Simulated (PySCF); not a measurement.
Run report: Al, atomic calculation

System: Al, configuration 1s2 2s2 2p6 3s1 3p2, multiplicity 2.
Method: unrestricted HF, dyall-acv3z, non-relativistic, point nucleus (PySCF).

Input:
```python
from pyscf import gto, scf, dft, mp, cc
import basis_set_exchange as bse
mol = gto.M(atom="Al 0 0 0", charge=0, spin=1, symmetry="D2h",
            basis=gto.basis.parse(bse.get_basis("dyall-acv3z", elements=["Al"], fmt="nwchem")))
mf = scf.UHF(mol)
mf.irrep_nelec = {'Ag': (2, 3), 'B1u': (2, 1), 'B2u': (2, 1), 'B3u': (1, 1)}
mf.kernel()
```

The script is an equivalent of what the driver set up; the driver started from orbitals of its own, so the log can be shorter than this script's would be, and it computed the properties (radii, ⟨L²⟩, response) afterwards. It held the occupations shell by shell, which the script's counts by irreducible representation don't always enforce.

Hardware: 1 CPU thread, shared host.

Log (extracts):
```
damping factor = 0
level_shift factor = 0
DIIS = <class 'pyscf.scf.diis.CDIIS'>
diis_start_cycle = 1
diis_space = 10
diis_damp = 0
SCF conv_tol = 1e-09
SCF conv_tol_grad = None
number electrons alpha = 7  beta = 6
cycle= 1 E= -241.663029411344  delta_E= -0.00114  |g|= 0.0101  |ddm|= 0.0302
cycle= 2 E= -241.663206455857  delta_E= -0.000177  |g|= 0.00427  |ddm|= 0.0119
cycle= 3 E= -241.663246333982  delta_E= -3.99e-05  |g|= 0.000364  |ddm|= 0.00877
cycle= 4 E= -241.663246685942  delta_E= -3.52e-07  |g|= 0.000112  |ddm|= 0.00119
cycle= 5 E= -241.66324672461  delta_E= -3.87e-08  |g|= 3.34e-05  |ddm|= 0.000531
cycle= 6 E= -241.663246727521  delta_E= -2.91e-09  |g|= 9.86e-06  |ddm|= 0.000156
cycle= 7 E= -241.663246727801  delta_E= -2.8e-10  |g|= 8.95e-07  |ddm|= 5.5e-05
converged SCF energy = -241.663246727801  <S^2> = 1.7500376  2S+1 = 2.8284537
```

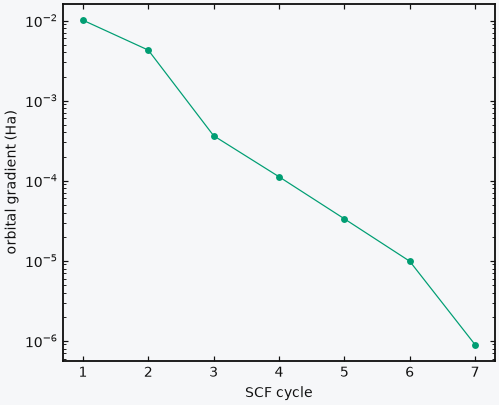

Fig. 1: Convergence: orbital gradient against the SCF cycle. The residual falls at every step. It goes from 0.010 to 9.0×10⁻⁷ in 7 steps.

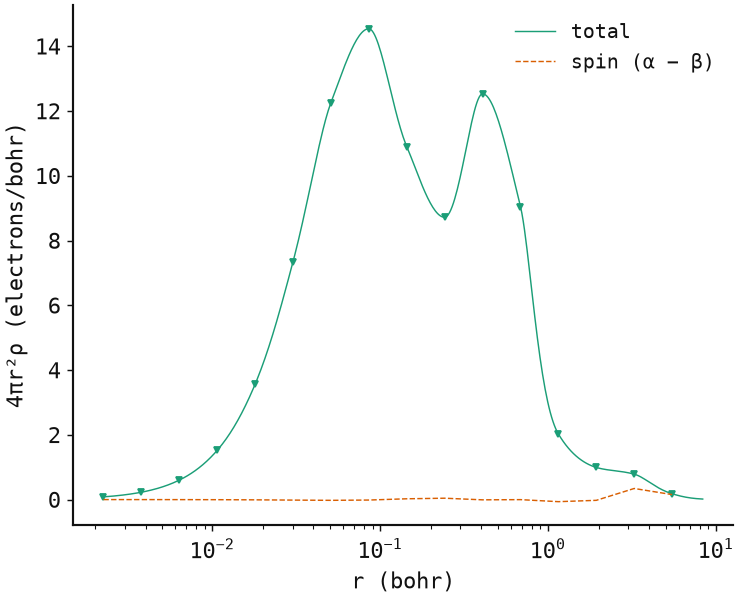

Fig. 2: Spherically averaged radial density 4πr²ρ of the mean field and its spin part; markers are the stored points, which are sparse, and the line is a monotone interpolation between them. The largest stored value is 14.5 electrons/bohr at r = 0.085 bohr. Root-mean-square radii of the shells: 1s 0.140, 2p 0.673, 2s 0.678, 3s 2.65, 3p 3.82 bohr.

Key numbers:

- outcome: converged
- total energy: −241.663247 hartree
- kinetic energy: 241.662904 hartree
- −E/T (1 by the virial theorem at the basis-set limit): 1.0000
- ⟨S²⟩: 1.750
- ⟨L²⟩: 2.02
- SCF iterations: 7
- CPU time: 7 s (integrals apart)

Remarks:

This is not the ground configuration of the species. ⟨S²⟩ is 1.75 where a pure state of this multiplicity has 0.75, so the determinant is spin-contaminated.
